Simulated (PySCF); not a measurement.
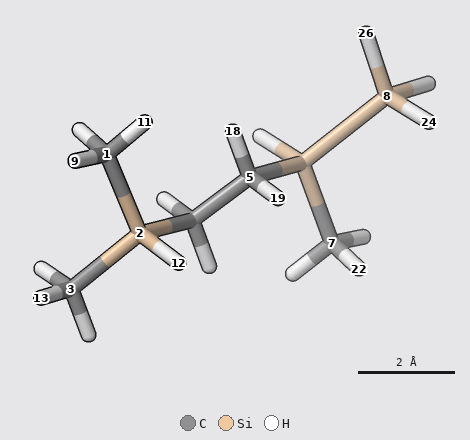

The structure as given in the input (stick view, seen at a tilt; atoms are numbered from 1 in the order of the input).

Run report: C₅H₁₈Si₃, NMR shielding calculation

The run: NMR shielding calculation of C₅H₁₈Si₃, SMILES C[SiH](C)CC[Si@H](C)[SiH3]. Method and program: GIAO PBE0/6-31G* NMR shielding, non-relativistic, gas phase (PySCF 2.14.0).

The geometry comes from this level: GFN2-xTB. Figures and captions count atoms from 1; the log counts them from 0 in places.

Input file:
```
{"job": {"xc": "PBE0", "basis": "6-31G*", "kind": "nmr", "pop": false}, "charge": 0, "multiplicity": 1}
C     -2.878167     1.565418    -0.175135
Si    -2.302563    -0.062879     0.624987
C     -3.570660    -1.434018     0.262246
C     -0.599694    -0.570215    -0.073198
C      0.493702     0.462956     0.200906
Si     2.204027    -0.022314    -0.506006
C      2.727422    -1.693485     0.250349
Si     3.776226     1.619757    -0.065462
H     -3.863628     1.850533     0.180719
H     -2.932438     1.480408    -1.257178
H     -2.200480     2.381766     0.055809
H     -2.188376     0.126637     2.084968
H     -4.546521    -1.178215     0.662577
H     -3.271479    -2.377539     0.707743
H     -3.687650    -1.598474    -0.804991
H     -0.669425    -0.733281    -1.150651
H     -0.300634    -1.526120     0.359508
H      0.191295     1.422196    -0.223028
H      0.569364     0.620862     1.278832
H      2.009554    -0.260494    -1.954169
H      2.033639    -2.489793    -0.004357
H      2.778385    -1.637747     1.334748
H      3.708986    -1.991348    -0.107360
H      3.978510     1.863560     1.367114
H      5.098731     1.286072    -0.602919
H      3.420828     2.918367    -0.645557
```

The first line tells a small driver script what to run in PySCF; the rest is the geometry in Å.

Hardware: 1 CPU thread, shared host.

Launched with:
```bash
OMP_NUM_THREADS=1 python <driver script> task.json out
```

The program's output:
```
coarse grid: 21464 points
cycle   1  E = -1069.1891580489  dE =  1.122e-01  |g| = 6.068e-01  |ddm| = 4.102e+00
cycle   2  E = -1069.1614699425  dE =  2.769e-02  |g| = 6.765e-01  |ddm| = 1.193e+00
cycle   3  E = -1069.2863030100  dE = -1.248e-01  |g| = 4.099e-02  |ddm| = 6.802e-01
cycle   4  E = -1069.2866666512  dE = -3.636e-04  |g| = 2.392e-02  |ddm| = 7.434e-02
cycle   5  E = -1069.2868231106  dE = -1.565e-04  |g| = 4.000e-03  |ddm| = 2.693e-02
cycle   6  E = -1069.2868279670  dE = -4.856e-06  |g| = 7.468e-04  |ddm| = 5.642e-03
final grid: 188520 points
cycle   7  E = -1069.1930369726  dE = -2.635e-05  |g| = 1.012e-02  |ddm| = 2.336e-02
cycle   8  E = -1069.1930266088  dE =  1.036e-05  |g| = 1.197e-02  |ddm| = 2.033e-02
cycle   9  E = -1069.1930647733  dE = -3.816e-05  |g| = 5.036e-04  |ddm| = 1.116e-02
cycle  10  E = -1069.1930648393  dE = -6.603e-08  |g| = 1.759e-04  |ddm| = 7.237e-04
cycle  11  E = -1069.1930648475  dE = -8.150e-09  |g| = 3.809e-05  |ddm| = 1.934e-04
cycle  12  E = -1069.1930648479  dE = -4.193e-10  |g| = 1.000e-05  |ddm| = 5.734e-05
```

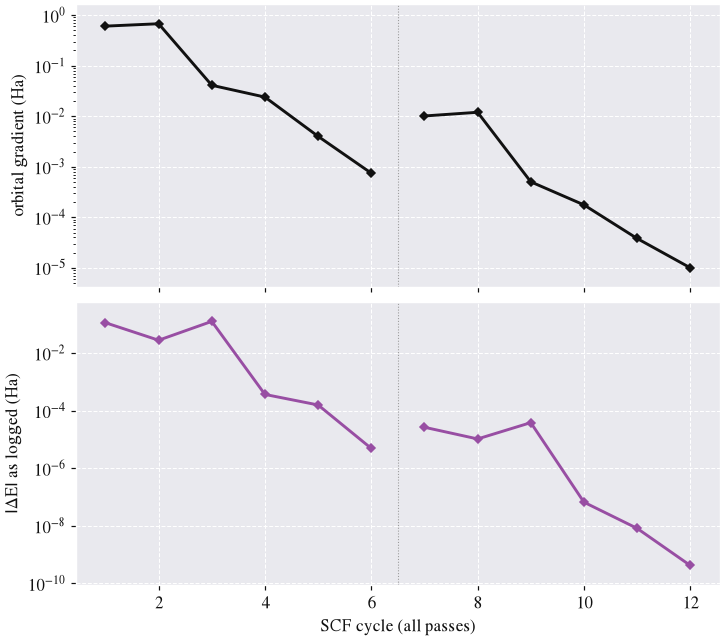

Convergence of the self-consistent field: orbital gradient and size of the energy change against the SCF cycle. The dotted line marks the change from a coarse to the final integration grid. The first 6 cycles use a coarse grid, the final grid takes over at cycle 7, and the field converges after 12 cycles in all.

```
converged SCF energy = -1069.1930648479

GIAO shielding tensors (ppm)
atom      isotropic    diamagn.    paramagn.     s11        s22        s33       span
  0 C      200.669     251.690     -51.020    197.939    201.021    203.048      5.109
  1 Si     421.069     883.095    -462.026    397.309    420.156    445.742     48.433
  2 C      198.620     250.097     -51.478    194.606    198.688    202.565      7.959
  3 C      184.062     250.229     -66.167    174.082    181.361    196.744     22.661
  4 C      186.749     249.974     -63.225    178.912    184.518    196.818     17.906
  5 Si     436.678     883.643    -446.965    407.449    434.425    468.160     60.711
  6 C      202.215     250.680     -48.465    198.238    201.276    207.132      8.894
  7 Si     501.501     881.887    -380.386    494.905    498.066    511.531     16.626
  8 H       32.375      29.546       2.829     27.577     29.442     40.106     12.529
  9 H       32.520      31.746       0.774     28.629     30.162     38.768     10.139
 10 H       32.126      32.257      -0.130     26.666     31.181     38.532     11.867
 11 H       27.744      32.048      -4.304     24.773     26.308     32.151      7.378
 12 H       32.375      28.559       3.816     27.476     29.614     40.036     12.560
 13 H       32.393      30.396       1.997     27.451     30.405     39.322     11.871
 14 H       32.436      30.543       1.893     28.241     30.594     38.472     10.231
 15 H       31.721      34.439      -2.718     26.414     32.381     36.368      9.953
 16 H       31.414      34.762      -3.347     24.571     33.655     36.018     11.447
 17 H       31.464      34.997      -3.532     24.220     33.626     36.546     12.326
 18 H       31.615      34.503      -2.888     25.982     32.421     36.443     10.461
 19 H       27.933      31.998      -4.066     24.986     26.366     32.446      7.460
 20 H       31.871      31.867       0.004     26.350     30.885     38.377     12.028
 21 H       32.464      31.420       1.044     28.502     29.933     38.957     10.455
 22 H       32.310      29.339       2.971     27.215     29.581     40.134     12.919
 23 H       28.969      29.989      -1.020     25.679     27.225     34.001      8.322
 24 H       29.001      28.458       0.543     25.406     26.668     34.929      9.522
 25 H       29.014      30.024      -1.010     25.343     27.229     34.471      9.128
```

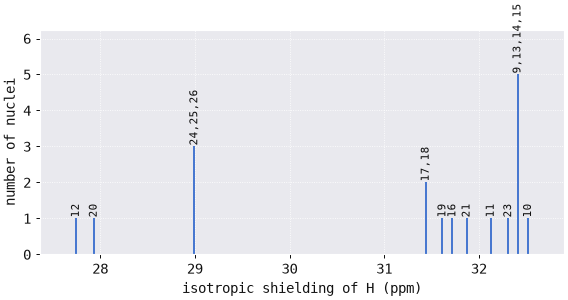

Isotropic shieldings of the hydrogen nuclei in this fixed geometry, labelled by atom number; shielding grows to the right, so chemical shift grows to the left. The least shielded is H12 (27.7 ppm), the most shielded H10 (32.5 ppm).

Results in brief:

```csv
quantity,value
outcome,converged
total energy,−1069.193065 hartree
HOMO,−7.21 eV
LUMO,0.70 eV
dipole moment,1.17 D
"isotropic shielding, C",184.1 to 202.2 ppm
"isotropic shielding, Si",421.1 to 501.5 ppm
"isotropic shielding, H",27.7 to 32.5 ppm
wall time,23 s
peak memory,0.82 GiB
```

Hardware used: one thread of Arm Neoverse V2. The machine was shared with other jobs.
